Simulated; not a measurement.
## CsMnCl2: single-point calculation

- system: CsMnCl2 (Cmcm, 8 atoms in the cell)
- method: DFT with r2SCAN, PAW plane waves, no spin polarisation

The structure is a generated one, with these elements put on the sites of a known structure type; it need not be a known phase. Figures and captions count atoms from 1; the log counts them from 0 in places.

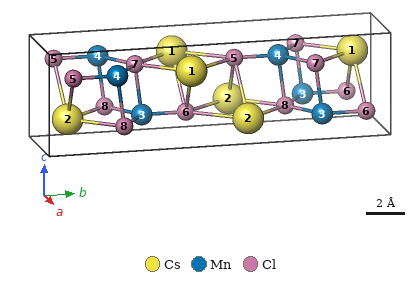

*The structure (ball-and-stick view of the cell 2 times as large as that of the calculation, set on its symmetry axes, seen slightly off an axis; atoms are numbered from 1 in the order of the input).*

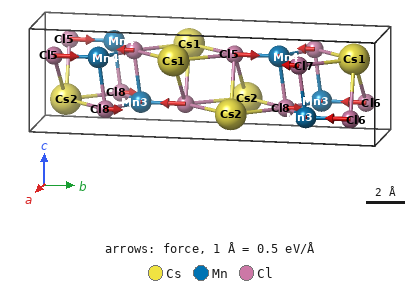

*Forces on the atoms as red arrows (ball-and-stick view of the cell 2 times as large as that of the calculation, set on its symmetry axes, seen slightly off an axis; atoms are numbered from 1 in the order of the input); the smallest are left out.*

The largest act on Cl5, Cl6 (0.71 eV/Å); Cl7, Cl8 (0.49 eV/Å). The geometry is not a stationary point of this energy.

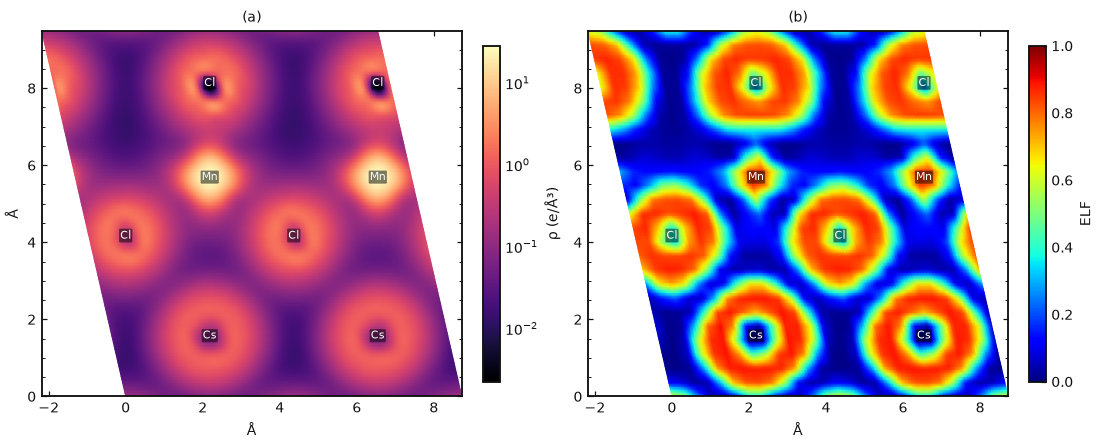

*(a) valence pseudo-density; (b) electron localisation function on the plane of lattice vectors 1 and 2 of the input at fractional height 0.750 along vector 3, 2 × 1 cells, interpolated from points about 0.3 Å apart.*

The plane passes within 0.2 Å of Cs, Mn and Cl sites. The density dies away to nearly zero in parts of this plane. The fields are smooth PAW fields, not the true ones close to the nuclei.

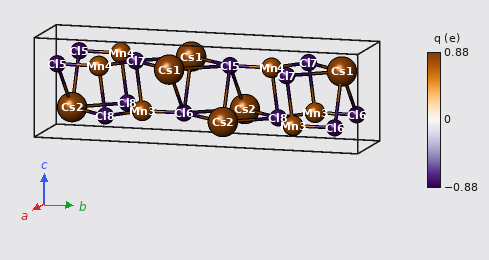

*Bader charges, as the colour of each atom (ball-and-stick view of the cell 2 times as large as that of the calculation, set on its symmetry axes, seen slightly off an axis; atoms are numbered from 1 in the order of the input).*

By element: Cs +0.83, Mn +0.78 and Cl −0.81 to −0.80 e.

The input that produced these results follows, with the program's output.

**Input file**
```yaml
crystal:
  lattice:
    - [0.0, 4.362562, 0.0]
    - [9.484453, -2.181281, 0.0]
    - [0.0, 0.0, -5.670368]
  atoms:
    - { symbol: Cs, position: [0.583, 0.166, 0.75] }
    - { symbol: Cs, position: [0.417, 0.834, 0.25] }
    - { symbol: Mn, position: [0.2, 0.4, 0.25] }
    - { symbol: Mn, position: [0.8, 0.6, 0.75] }
    - { symbol: Cl, position: [0.929, 0.858, 0.75] }
    - { symbol: Cl, position: [0.071, 0.142, 0.25] }
    - { symbol: Cl, position: [0.22, 0.44, 0.75] }
    - { symbol: Cl, position: [0.78, 0.56, 0.25] }
  symmetry: { tolerance: 0.0003 }
kpoints:
  mp_grid: { grid: [8, 4, 6], shift: [0, 0, 0] }
  band_path:
    path:
      - [0.0, 0.0, 0.0]
      - [-0.5, 0.0, 0.0]
      - [-0.5, 0.0, 0.5]
      - [0.0, 0.0, 0.5]
      - [0.0, -0.5, 0.5]
    npoints: 13
magnetization:
  spin_polarized: false
scf:
  occupations: { method: fermi_dirac }
  lower_state_search: "off"
  max_iter: 200
hamiltonian:
  pseudopotentials: { kind: paw }
  xc: r2scan
basis:
  ecutwfc: 500
  fft_grid_basis: typed
output:
  forces: true
  stress: true
  eigenvalues: true
  bader: true
  populations: true
  elf: true
  write_potential: true
  volumetric_format: npy
  dos:
    e_range: [-12, 8]
    de: 0.05
    projected: { site_lists: { Cl: [Cl], Cs: [Cs], Mn: [Mn] } }
checkpoint:
  read: saved_state
```

**Log**
```
Warning: crystal.symmetry: narrowed to the stabiliser of the k-point mesh — unitary ops 8 → 4; excluded 4 operations that carry a point of the 8×4×6 mesh (shift [0, 0, 0]) off the mesh (the run samples exactly the mesh kpoints.mp_grid names, as under crystal.symmetry.detect: false, and its converged state has the mesh's symmetry, not the crystal's; ε∞, the Born charges and the force constants of a linear response (`dielectric:` by the response, `phonons.method: dfpt`) are averaged over those of the crystal's operations that the state keeps within a tolerance, where `mesh_tensors`, `unaveraged_element` or `gamma_mean_max_change_ev_ang2` stands beside them; a row that `dielectric.field_direction` solves alone is averaged likewise, with nothing beside; a Γ-centred mesh of equal divisions is mapped onto itself by every operation and keeps the whole group, as does a half-shifted one under kpoints.further_shifts: images)
Engine: dft, x86_64-unknown-linux-gnu
Pseudopotentials: kind: paw
Pseudopotential: Cs, paw, valence charge 9, recommended cutoff 500 eV (meta_gga), Cs.paw
Pseudopotential: Mn, paw, valence charge 15, recommended cutoff 500 eV (meta_gga), Mn.paw
Pseudopotential: Cl, paw, valence charge 7, recommended cutoff 500 eV (meta_gga), Cl.paw
Functional definition: r2SCAN
  parameter k0 = 0.174
  parameter k1 = 0.065
  parameter a1 = 4.9479
  exchange = r2scan_x(k0 = k0, k1 = k1, a1 = a1)
  correlation = r2scan_c
Crystal: 8 atoms, lattice volume = 234.620 Å³
Basis set: ecut = 500 eV, 5925 PW (Γ), exchange–correlation on 128×288×180 points (64 copies of the dense FFT grid, shifted against one another)
Bands: 46, of which v1, the nominal top of the filled ones, is band 38 counted from 1 (37 counted from 0)
Symmetry: 4 space group operations
k-points: 72 of 192
Non-local potential: Cs, projectors of the file, l = 0: 3, l = 1: 2, l = 2: 2, l = 3: 2
Non-local potential: Mn, projectors of the file, l = 0: 3, l = 1: 2, l = 2: 3, l = 3: 1
Non-local potential: Cl, projectors of the file, l = 0: 2, l = 1: 2, l = 2: 2
PAW form: soft (Blöchl's): semilocal exchange-correlation on the pseudo side does not see the compensation charge
PAW frozen core: Cs, regenerated for the run's functional (the file was generated under x = pbe(κ = 0.804, μ = 0.2195149727645171), c = pbe(β = 0.06672455060314922))
PAW frozen core: Mn, regenerated for the run's functional (the file was generated under x = pbe(κ = 0.804, μ = 0.2195149727645171), c = pbe(β = 0.06672455060314922))
PAW frozen core: Cl, regenerated for the run's functional (the file was generated under x = pbe(κ = 0.804, μ = 0.2195149727645171), c = pbe(β = 0.06672455060314922))
PAW one-centre angular grid: Cs, 302 points (default); XC on 160 Gauss nodes
PAW one-centre angular grid: Mn, 590 points (default); XC on 160 Gauss nodes
PAW one-centre angular grid: Cl, 302 points (default); XC on 160 Gauss nodes
Initial density: read from a saved state, or passed on in memory by an earlier SCF of this step, an earlier step, the calling program or the single point that the run made first
Initial wavefunctions: pseudopotential atomic-orbital guess
Functional: x = r2scan, c = r2scan; τ floored in thin density (d = 2e-4 eV/Å³)
iter 1 solved again at ethr=5.99e-5 eV; its pass at ethr=3.10e-3 eV (dr2=4.56e-2 eV) is discarded
SCF iter   1: F=-23517.759654 eV  HF=-23516.579812 eV  |F-HF|=1.18e0  |Δ(HF+E_count)|=         —  Δρ=1.68e-2  dr2=4.27e-2  dr2_τ=2.20e-2  ethr=5.99e-5  ⟨swp⟩=2.0  Hψ=18774  notcnv=0
preconditioner: auto → LDOS  [insulator: Δε(μ)=0.485 eV  Ē_g=9.034 eV  σ=0.100 eV  W_gap=0.62  n_scr=46 (ndim 8)  ℏωp=18.1 eV  f_vac=0.040  D(μ)=1.02/eV (n_scr^D=2)  ε∞_Penn≈5.0  β→1.0]
SCF iter   2: F=-23517.804194 eV  HF=-23517.809990 eV  |F-HF|=5.80e-3  |Δ(HF+E_count)|=    1.23e0  Δρ=2.12e-3  dr2=9.43e-3  dr2_τ=3.63e-4  ethr=5.62e-5  ⟨swp⟩=2.0  Hψ=6912  notcnv=0
SCF iter   3: F=-23517.803425 eV  HF=-23517.811182 eV  |F-HF|=7.76e-3  |Δ(HF+E_count)|=   1.19e-3  Δρ=2.00e-3  dr2=8.20e-3  dr2_τ=2.00e-4  ethr=1.24e-5  ⟨swp⟩=2.0  Hψ=6736  notcnv=0
SCF iter   4: F=-23517.809075 eV  HF=-23517.809310 eV  |F-HF|=2.36e-4  |Δ(HF+E_count)|=   1.87e-3  Δρ=3.31e-4  dr2=3.19e-4  dr2_τ=2.07e-5  ethr=1.08e-5  ⟨swp⟩=2.6  Hψ=6021  notcnv=0
SCF iter   5: F=-23517.809230 eV  HF=-23517.809229 eV  |F-HF|=1.63e-6  |Δ(HF+E_count)|=   8.18e-5  Δρ=4.99e-5  dr2=3.45e-6  dr2_τ=9.82e-7  ethr=4.19e-7  ⟨swp⟩=2.0  Hψ=5472  notcnv=0
SCF iter   6: F=-23517.809322 eV  HF=-23517.809322 eV  |F-HF|=6.30e-7  |Δ(HF+E_count)|=   9.36e-5  Δρ=2.65e-5  dr2=1.50e-6  dr2_τ=5.79e-8  ethr=4.54e-9  ⟨swp⟩=2.0  Hψ=5993  notcnv=0
SCF iter   7: F=-23517.809323 eV  HF=-23517.809323 eV  |F-HF|=8.06e-8  |Δ(HF+E_count)|=   3.12e-7  Δρ=1.52e-5  dr2=1.46e-7  dr2_τ=8.08e-9  ethr=1.97e-9  ⟨swp⟩=2.0  Hψ=5059  notcnv=0
SCF iter   8: F=-23517.809323 eV  HF=-23517.809323 eV  |F-HF|=8.52e-8  |Δ(HF+E_count)|=   2.05e-7  Δρ=1.39e-5  dr2=9.10e-8  dr2_τ=4.13e-9  ethr=1.32e-10  ⟨swp⟩=11.3  Hψ=24798  notcnv=0
SCF 1 converged in 8 iterations: F = -23517.809323 eV  dr2 = 9.10e-8
  greatest PAW one-centre occupation: 1.003 electrons in one spin orbital (limit 2), on the Mn atom at site 3 (counted from 0), in its partial waves of l = 1
NSCF: frozen V_eff on 53 k-points
SCF converged after 8 iterations
Free energy (F): -23517.809323 eV
Harris-Foulkes:  -23517.809323 eV  (|F-HF|=8.52e-8)
Internal energy: -23517.751222 eV  (E = F + TS)
E sigma→0 (E₀):  -23517.780272 eV
Entropy (-TS):   -0.058101 eV (-7.263 meV/atom)
Fermi energy:    7.126503 eV
--- Per-component energies (eV) ---
  E_band       = -879.859159
  E_kinetic    = 1540.800953
  E_local      = -8133.473823  (includes V_loc(G=0)·N_el)
  E_nonlocal   = 682.053106
  E_hartree    = 3386.926885
  E_xc         = -953.559634
  E_vxc        = -1125.417671  (∫ρ·V_xc dr)
  E_paw        = -15491.754944  (= ΣΔE_a)
  E_vpaw       = -680.223026  (= ΣTr[D̂ρ^β])
  E_aug_tail   = 0.000137  (compensation charges beyond the density's cutoff)
  E_vtau       = 62.546253  (kinetic-family band-sum trace: ∫τ·v_τ [+ j·A + Jᵃ·Aᵃ] dr)
  E_ewald      = -4547.731948
  E_core_change = -1.011955  (= ΣΔE_core)
  E_smearing   = -0.058101  (= −TS)
  E_closure    = -0.000000  (closes the sum)
  Σ components = -23517.809323   (vs F -23517.809323, Δ=0.00e0)
--- Forces (eV/Å), atoms counted from 1 ---
  atom   1  Cs     0.00556148    -0.00019195     0.00000000
  atom   2  Cs    -0.00556148     0.00019195     0.00000000
  atom   3  Mn    -0.05058948     0.00027657     0.00000000
  atom   4  Mn     0.05058948    -0.00027657     0.00000000
  atom   5  Cl    -0.71115181    -0.00052092     0.00000000
  atom   6  Cl     0.71115181     0.00052092     0.00000000
  atom   7  Cl     0.49362602     0.00048999     0.00000000
  atom   8  Cl    -0.49362602    -0.00048999     0.00000000
  max |Σ_I F_I| component: 1.67e-16 eV/Å
--- Stress (GPa, compression-positive) ---
       -3.049113      -0.004096       0.000000
       -0.002952      -4.459890       0.000000
        0.000000       0.000000      -4.675766
  P = ⅓ Tr σ = -4.0616 GPa (-40.616 kbar)
--- Band table (eV; the first three rows and the last of 72) ---
  k-point 0: bands = ["-74.2345", "-74.2345", "-41.9063", "-41.9058", "-41.8744", "-41.8737", "-41.8063", "-41.8051", "-16.8217", "-16.7583", "-11.1215", "-10.7713", "-10.4930", "-10.4132", "-3.5288", "-3.5097", "-3.2304", "-3.1746", "-3.1228", "-3.0143", "0.4187", "0.7987", "0.8994", "1.0520", "1.3281", "1.5969", "1.6958", "1.8511", "1.9328", "2.1407", "2.1415", "2.3742", "6.1775", "6.4528", "6.5117", "6.6066", "6.6193", "6.6277", "7.2009", "7.8452", "7.8779", "7.9274", "8.0432", "8.6766", "9.2881", "9.5499"]
  k-point 1: bands = ["-74.2345", "-74.2345", "-41.9062", "-41.9058", "-41.8743", "-41.8738", "-41.8063", "-41.8052", "-16.8162", "-16.7613", "-11.0961", "-10.7919", "-10.4967", "-10.4287", "-3.4989", "-3.4914", "-3.1998", "-3.1727", "-3.1098", "-3.0155", "0.3259", "0.9091", "0.9281", "0.9368", "1.3251", "1.5375", "1.6631", "1.8253", "1.9180", "2.1079", "2.1103", "2.2086", "6.2452", "6.4323", "6.5327", "6.6100", "6.6398", "6.6526", "7.5825", "7.9310", "7.9343", "7.9375", "8.0383", "8.8110", "9.3916", "9.5830"]
  k-point 2: bands = ["-74.2345", "-74.2345", "-41.9062", "-41.9059", "-41.8742", "-41.8739", "-41.8061", "-41.8055", "-16.8022", "-16.7704", "-11.0277", "-10.8510", "-10.5007", "-10.4628", "-3.4679", "-3.4339", "-3.1529", "-3.1421", "-3.0781", "-3.0232", "0.2617", "0.6306", "1.0444", "1.0663", "1.3684", "1.3873", "1.5843", "1.6080", "1.9150", "2.0197", "2.0447", "2.0479", "6.3973", "6.4392", "6.5528", "6.5999", "6.6493", "6.6930", "7.9640", "8.0179", "8.0227", "8.0431", "8.5073", "9.1665", "9.5848", "9.7505"]
  k-point 71: bands = ["-74.2345", "-74.2345", "-41.9060", "-41.9060", "-41.8746", "-41.8746", "-41.8057", "-41.8057", "-16.7404", "-16.7404", "-10.8918", "-10.8918", "-10.4333", "-10.4333", "-3.6535", "-3.6535", "-3.5660", "-3.5660", "-3.1352", "-3.1352", "0.0710", "0.0710", "1.2291", "1.2291", "1.4084", "1.4084", "1.6420", "1.6420", "1.8887", "1.8887", "2.1503", "2.1503", "6.4336", "6.4336", "6.5114", "6.5114", "6.7001", "6.7001", "7.4224", "7.4224", "8.3857", "8.3857", "9.4473", "9.4473", "10.1147", "10.1147"]
--- Löwdin populations: 8 sites ---
  site symbol       q [e]
     0     Cs      8.2140
     1     Cs      8.2140
     2     Mn     14.3953
     3     Mn     14.3953
     4     Cl      7.6261
     5     Cl      7.6261
     6     Cl      7.4991
     7     Cl      7.4991
  spilling = 0.006988 (of n_electrons = 76.000000)
--- Bader charges: 8 sites ---
  site symbol  charge [e]  shift [e]
     0     Cs      0.8348     0.0000
     1     Cs      0.8348     0.0000
     2     Mn      0.7813     0.0003
     3     Mn      0.7813     0.0003
     4     Cl     -0.8129     0.0003
     5     Cl     -0.8129     0.0003
     6     Cl     -0.8031     0.0000
     7     Cl     -0.8031     0.0000
  estimated error of the sums over rays = 4.0e-4 e
```

**Results in brief**

| quantity | value |
| --- | --- |
| outcome | converged |
| space group (tolerance 0.01 Å) | Cmcm (63) |
| electrons treated | 76 |
| free energy | −23517.8093 eV |
| Fermi energy | 7.127 eV |
| pressure | −4.06 GPa |
| largest force (length of the vector) | 0.711 eV/Å |
| hardware | 1 thread of an x86-64 CPU, shared host |
| wall time | 1.9 min |
| peak memory | 1.3 GiB |

**Remarks**

Warnings of the run: the k-point mesh lowers the symmetry that the run can use. The run has no spin polarisation, so a magnetic state may lie lower.
